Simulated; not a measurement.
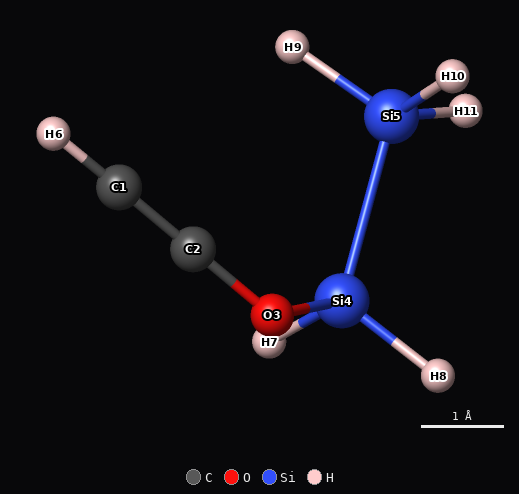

Figure 1. The starting structure (ball-and-stick view, seen at a tilt; atoms are numbered from 1 in the order of the input). Bond lengths as drawn: C–C 1.22 Å, C–H 1.08 Å, C–O 1.30 Å, H–Si 1.50 to 1.51 Å, O–Si 1.74 Å and Si–Si 2.36 Å.

**Geometry relaxation, with input and output: C$_{2}$H$_{6}$OSi$_{2}$ (part 1 of 2)**

- system: C$_{2}$H$_{6}$OSi$_{2}$, SMILES C#CO[SiH2][SiH3]
- method: RKS SPW92 (LDA)/def2-SVP

Figures and captions count atoms from 1; the log counts them from 0 in places.

**Input file**
```yaml
crystal:
  periodic: [false, false, false]
  atoms:
    - { symbol: C, position_ang: [0.439902, 1.106548, 2.486811] }
    - { symbol: C, position_ang: [0.526407, 0.059641, 1.859169] }
    - { symbol: O, position_ang: [0.638812, -1.056248, 1.19745] }
    - { symbol: Si, position_ang: [-0.273181, -1.331215, -0.254275] }
    - { symbol: Si, position_ang: [-0.095879, 0.543879, -1.669449] }
    - { symbol: H, position_ang: [0.369522, 2.021838, 3.053112] }
    - { symbol: H, position_ang: [-1.699745, -1.613448, 0.132644] }
    - { symbol: H, position_ang: [0.351045, -2.568355, -0.825421] }
    - { symbol: H, position_ang: [-0.818079, 1.723148, -1.082356] }
    - { symbol: H, position_ang: [1.353832, 0.87807, -1.88862] }
    - { symbol: H, position_ang: [-0.727235, 0.179041, -2.988465] }
basis:
  gaussian: { orbitals: def2-SVP }
hamiltonian:
  xc: lda
output:
  forces: true
relax:
  f_tol: 0.003
  max_steps: 120
```

Hardware: 1 thread of Arm Neoverse N1, 98 GiB of memory available, shared host.

Launched with:
```bash
dft run input.yaml --threads 1 --pin off --max-ram 2560MiB --backend cpu --events-out ev --progress --plain --runs-dir out
```

**The program's output**
```
The last accepted step is kept in [file] (removed where the run ends without a failure and the disk answers)
Engine: dft, aarch64-unknown-linux-gnu
Functional definition: SPW92
  exchange = slater_x
  correlation = pw_c
1199 factors; their error is unknown
mean field evaluation 1: about -19858.8641 eV, gradient 5.2e1 eV
mean field evaluation 2: about -19847.2765 eV, gradient 8.2e1 eV
mean field evaluation 4: about -19865.1901 eV, gradient 1.4e1 eV
mean field evaluation 8: about -19865.6420 eV, gradient 2.9e-1 eV
mean field evaluation 16: about -19865.5632 eV, gradient 5.7e-5 eV
mean field -19865.56321660 eV, -730.0459828477 hartree, gradient 5.7e-5 eV, S^2 0.000000; 0 other end points of the search recorded, 0 dependent functions left out
the calculation of the forces begins
reference -19865.56325273 eV, -730.0459841755 hartree; 27, 27 occupied and 81, 81 virtual orbitals, 1199 factors
relax step   1: F+E_penalty+E_count = -19865.56321660 eV  Δ(F+E_penalty+E_count) = +0.000e0 eV  max|allowed force component| = 6.165e-1 eV/Å  Δτ_max = 0.0000 Å  (26 SCF iters, accepted)
these checks for a lower state are left out or cut short: starts, cluster_reference, orbital_swaps, neighbouring_geometries, increment
1199 factors; their error is unknown
mean field -19865.57710454 eV, -730.0464932200 hartree, gradient 1.5e-5 eV, S^2 0.000000; 0 other end points of the search recorded, 0 dependent functions left out
[... from here on the field's lines of each further geometry are left out, up to the last ...]
relax step   2: F+E_penalty+E_count = -19865.57710454 eV  Δ(F+E_penalty+E_count) = -1.389e-2 eV  max|allowed force component| = 2.659e-1 eV/Å  Δτ_max = 0.0370 Å  (30 SCF iters, accepted)
relax step   3: F+E_penalty+E_count = -19865.57961386 eV  Δ(F+E_penalty+E_count) = -2.509e-3 eV  max|allowed force component| = 1.112e-1 eV/Å  Δτ_max = 0.0206 Å  (29 SCF iters, accepted)
relax step   4: F+E_penalty+E_count = -19865.58061442 eV  Δ(F+E_penalty+E_count) = -1.001e-3 eV  max|allowed force component| = 6.409e-2 eV/Å  Δτ_max = 0.0351 Å  (29 SCF iters, accepted)
relax step   5: F+E_penalty+E_count = -19865.58126590 eV  Δ(F+E_penalty+E_count) = -6.515e-4 eV  max|allowed force component| = 1.613e-2 eV/Å  Δτ_max = 0.0420 Å  (29 SCF iters, accepted)
relax step   6: F+E_penalty+E_count = -19865.58197210 eV  Δ(F+E_penalty+E_count) = -7.062e-4 eV  max|allowed force component| = 1.316e-1 eV/Å  Δτ_max = 0.1321 Å  (27 SCF iters, accepted)
relax step   7: F+E_penalty+E_count = -19865.58247025 eV  Δ(F+E_penalty+E_count) = -4.981e-4 eV  max|allowed force component| = 9.284e-2 eV/Å  Δτ_max = 0.0103 Å  (30 SCF iters, accepted)
relax step   8: F+E_penalty+E_count = -19865.58300461 eV  Δ(F+E_penalty+E_count) = -5.344e-4 eV  max|allowed force component| = 9.023e-3 eV/Å  Δτ_max = 0.0294 Å  (29 SCF iters, accepted)
relax step   9: F+E_penalty+E_count = -19865.58358161 eV  Δ(F+E_penalty+E_count) = -5.770e-4 eV  max|allowed force component| = 5.446e-2 eV/Å  Δτ_max = 0.0974 Å  (28 SCF iters, accepted)
relax step  10: F+E_penalty+E_count = -19865.58377451 eV  Δ(F+E_penalty+E_count) = -1.929e-4 eV  max|allowed force component| = 4.855e-2 eV/Å  Δτ_max = 0.0447 Å  (29 SCF iters, accepted)
relax step  11: F+E_penalty+E_count = -19865.58390183 eV  Δ(F+E_penalty+E_count) = -1.273e-4 eV  max|allowed force component| = 2.598e-2 eV/Å  Δτ_max = 0.0124 Å  (29 SCF iters, accepted)
relax step  12: F+E_penalty+E_count = -19865.58398628 eV  Δ(F+E_penalty+E_count) = -8.445e-5 eV  max|allowed force component| = 1.699e-2 eV/Å  Δτ_max = 0.0111 Å  (29 SCF iters, accepted)
relax step  13: F+E_penalty+E_count = -19865.58401438 eV  Δ(F+E_penalty+E_count) = -2.810e-5 eV  max|allowed force component| = 1.445e-2 eV/Å  Δτ_max = 0.0127 Å  (30 SCF iters, accepted)
relax step  14: F+E_penalty+E_count = -19865.58404202 eV  Δ(F+E_penalty+E_count) = -2.764e-5 eV  max|allowed force component| = 1.559e-2 eV/Å  Δτ_max = 0.0219 Å  (29 SCF iters, accepted)
relax step  15: F+E_penalty+E_count = -19865.58406671 eV  Δ(F+E_penalty+E_count) = -2.470e-5 eV  max|allowed force component| = 1.310e-2 eV/Å  Δτ_max = 0.0032 Å  (22 SCF iters, accepted)
relax step  16: F+E_penalty+E_count = -19865.58408500 eV  Δ(F+E_penalty+E_count) = -1.829e-5 eV  max|allowed force component| = 1.289e-2 eV/Å  Δτ_max = 0.0042 Å  (22 SCF iters, accepted)
relax step  17: F+E_penalty+E_count = -19865.58410393 eV  Δ(F+E_penalty+E_count) = -1.893e-5 eV  max|allowed force component| = 6.054e-3 eV/Å  Δτ_max = 0.0052 Å  (29 SCF iters, accepted)
relax step  18: F+E_penalty+E_count = -19865.58410903 eV  Δ(F+E_penalty+E_count) = -5.100e-6 eV  max|allowed force component| = 1.867e-3 eV/Å  Δτ_max = 0.0027 Å  (22 SCF iters, accepted)
the calculation of the forces begins
reference -19865.58414709 eV, -730.0467520291 hartree; 27, 27 occupied and 81, 81 virtual orbitals, 1199 factors
relax step  19: F+E_penalty+E_count = -19865.58411186 eV  Δ(F+E_penalty+E_count) = -2.828e-6 eV  max|allowed force component| = 2.743e-3 eV/Å  Δτ_max = 0.0069 Å  (30 SCF iters, accepted)
```

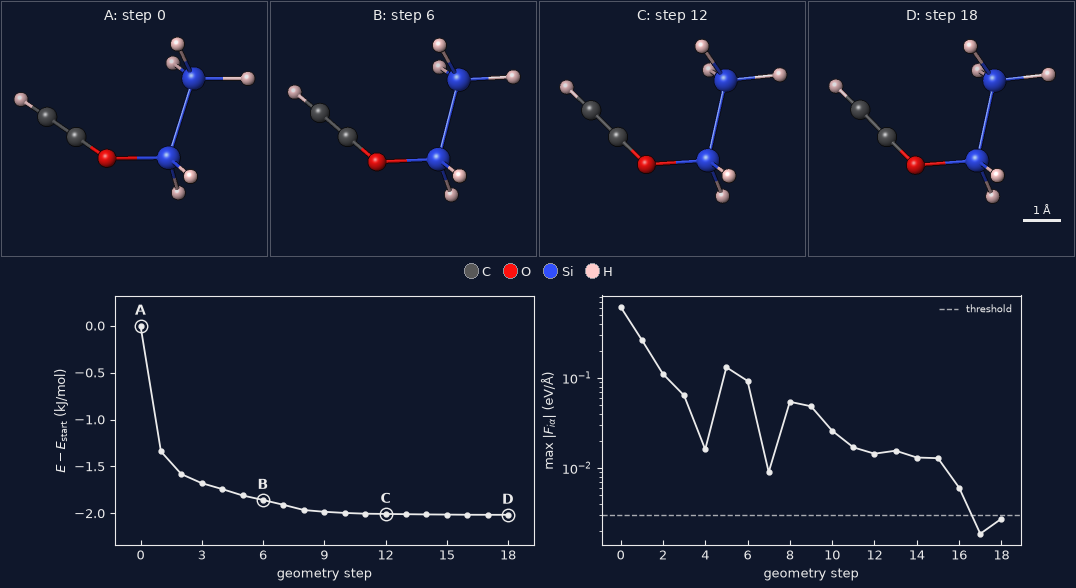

Figure 2. Frames of the relaxation (ball-and-stick view, seen at a tilt) above the curves, on which the letters mark them (the first geometry is step 0 here and step 1 in the log).

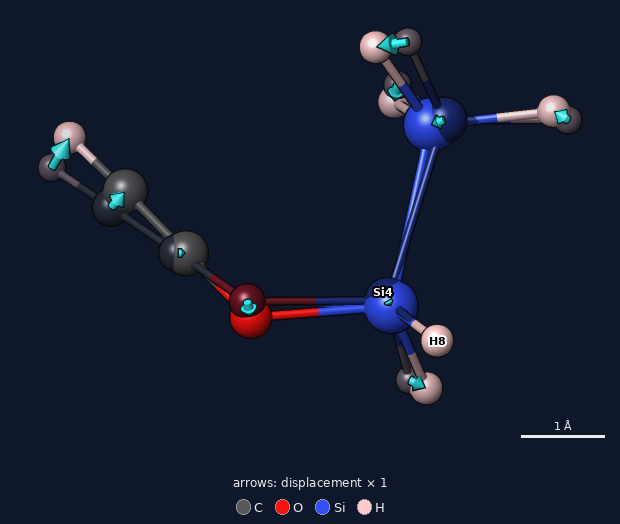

Figure 3. Start (faint) and end (solid) with the displacements as teal arrows, at true length (ball-and-stick view, seen at a tilt). The two geometries are laid on each other by the best rigid fit. The atom that moves furthest after the best rigid fit is H6 (0.47 Å). By element the largest moves are H 0.47 Å, C 0.28 Å, O 0.25 Å, Si 0.19 Å. Among the contacts that change: Si4–Si5 2.356 → 2.333 Å, O3–Si4 1.736 → 1.719 Å, C2–O3 1.302 → 1.287 Å. Among the angles that change: O3–Si4–Si5 109.7° → 107.6°. After 18 geometry steps the energy has fallen by 2.02 kJ/mol. The largest force component goes from 0.62 to 0.0027 eV/Å. (Atoms are counted from 1 in the order of the input.)

```
1199 factors; their error is unknown
mean field -19865.58411186 eV, -730.0467507342 hartree, gradient 1.4e-5 eV, S^2 0.000000; 1 other end points of the search recorded, 0 dependent functions left out
the calculation of the forces begins
reference -19865.58414709 eV, -730.0467520291 hartree; 27, 27 occupied and 81, 81 virtual orbitals, 1199 factors
Total energy: -19865.58414709 eV, -730.0467520291 hartree
Atom 0 at     0.551199     1.162991     2.232501 Å, force     0.000643    -0.000179     0.000653 eV/Å
Atom 1 at     0.485611     0.034705     1.770157 Å, force    -0.002102    -0.000311    -0.001862 eV/Å
Atom 2 at     0.425385    -1.148232     1.267315 Å, force    -0.000298    -0.000872    -0.001452 eV/Å
Atom 3 at    -0.321401    -1.402220    -0.259559 Å, force     0.001731     0.000573     0.002743 eV/Å
Atom 4 at    -0.115900     0.573722    -1.483698 Å, force     0.000026     0.000146     0.000476 eV/Å
Atom 5 at     0.615697     2.151994     2.667051 Å, force     0.000205     0.000297    -0.000109 eV/Å
Atom 6 at    -1.757427    -1.786651    -0.016313 Å, force     0.000693    -0.000045    -0.000177 eV/Å
Atom 7 at     0.410728    -2.574266    -0.846876 Å, force    -0.000602     0.000324     0.000318 eV/Å
Atom 8 at    -1.014116     1.644174    -0.930625 Å, force     0.000353    -0.000202    -0.000407 eV/Å
Atom 9 at     1.318309     1.026782    -1.480151 Å, force    -0.000454    -0.000115     0.000009 eV/Å
Atom 10 at    -0.532685     0.259900    -2.899201 Å, force    -0.000195     0.000383    -0.000193 eV/Å
Dipole moment:    -0.142181    -0.028914    -0.347995 e Å
```

**Trajectory as extended XYZ (Å, eV, eV/Å), 19 frames, from step=1 to step=19**
```
11
Properties=species:S:1:pos:R:3:forces:R:3 step=1 energy=-19865.56322
C     0.4399    1.1065    2.4868    0.0273  -0.3930  -0.2474
C     0.5264    0.0596    1.8592    0.0358  -0.4356  -0.2983
O     0.6388   -1.0562    1.1974   -0.3233   0.6165   0.0157
Si   -0.2732   -1.3312   -0.2543    0.2769   0.2738   0.2593
Si   -0.0959    0.5439   -1.6694   -0.0067  -0.1668   0.1675
H     0.3695    2.0218    3.0531   -0.0091   0.1221   0.0752
H    -1.6997   -1.6134    0.1326   -0.0225   0.0070   0.0218
H     0.3510   -2.5684   -0.8254    0.0227  -0.0195  -0.0037
H    -0.8181    1.7231   -1.0824   -0.0099   0.0130   0.0120
H     1.3538    0.8781   -1.8886    0.0139  -0.0027  -0.0002
H    -0.7272    0.1790   -2.9885   -0.0050  -0.0147  -0.0019
11
Properties=species:S:1:pos:R:3:forces:R:3 step=2 energy=-19865.57711
C     0.4354    1.1050    2.4523   -0.0064   0.0075  -0.0106
C     0.5231    0.0582    1.8309    0.0371  -0.2659  -0.1585
O     0.6362   -1.0521    1.1800   -0.1777   0.1767  -0.0607
Si   -0.2744   -1.3318   -0.2606    0.1775   0.1047   0.2333
Si   -0.0917    0.5440   -1.6387   -0.0143  -0.0414   0.0122
H     0.3637    2.0249    3.0167   -0.0022   0.0204   0.0091
H    -1.7011   -1.6088    0.1341   -0.0081  -0.0093   0.0015
H     0.3543   -2.5689   -0.8300   -0.0065  -0.0035  -0.0145
H    -0.8146    1.7230   -1.0496   -0.0035  -0.0053   0.0051
H     1.3591    0.8756   -1.8585    0.0034  -0.0028   0.0001
H    -0.7245    0.1739   -2.9560    0.0007   0.0191  -0.0170
11
Properties=species:S:1:pos:R:3:forces:R:3 step=3 energy=-19865.57961
C     0.4366    1.1037    2.4410   -0.0100   0.0513   0.0163
C     0.5179    0.0509    1.8291    0.0220   0.0408   0.0489
O     0.6221   -1.0604    1.1903   -0.0326  -0.0549  -0.1112
Si   -0.2671   -1.3273   -0.2550    0.0048  -0.0538   0.0689
Si   -0.0939    0.5416   -1.6347    0.0141   0.0318  -0.0060
H     0.3701    2.0298    2.9978    0.0001  -0.0141  -0.0120
H    -1.6959   -1.6085    0.1319   -0.0031  -0.0066  -0.0086
H     0.3604   -2.5631   -0.8299   -0.0025   0.0009  -0.0064
H    -0.8186    1.7165   -1.0394    0.0045   0.0011   0.0017
H     1.3576    0.8731   -1.8520    0.0013   0.0109  -0.0010
H    -0.7237    0.1868   -2.9585    0.0013  -0.0075   0.0092
11
Properties=species:S:1:pos:R:3:forces:R:3 step=4 energy=-19865.58061
C     0.4444    1.1119    2.4234   -0.0006  -0.0048  -0.0122
C     0.5159    0.0512    1.8230    0.0049  -0.0262  -0.0087
O     0.6046   -1.0679    1.1914    0.0214   0.0480   0.0641
Si   -0.2730   -1.3392   -0.2545   -0.0162   0.0111  -0.0322
Si   -0.0925    0.5448   -1.6189   -0.0043  -0.0041  -0.0038
H     0.3865    2.0442    2.9703    0.0027  -0.0083  -0.0065
H    -1.7036   -1.6284    0.1178   -0.0089  -0.0092  -0.0053
H     0.3646   -2.5673   -0.8332   -0.0007  -0.0088  -0.0044
H    -0.8268    1.7135   -1.0234   -0.0012   0.0002   0.0044
H     1.3575    0.8882   -1.8276    0.0029   0.0000   0.0055
H    -0.7123    0.1919   -2.9476    0.0000   0.0020  -0.0009
```

Cost: the run behind this (11 atoms in its input) took 77 s of wall time on one thread of Arm Neoverse N1. The machine was shared, and the program was a development build.
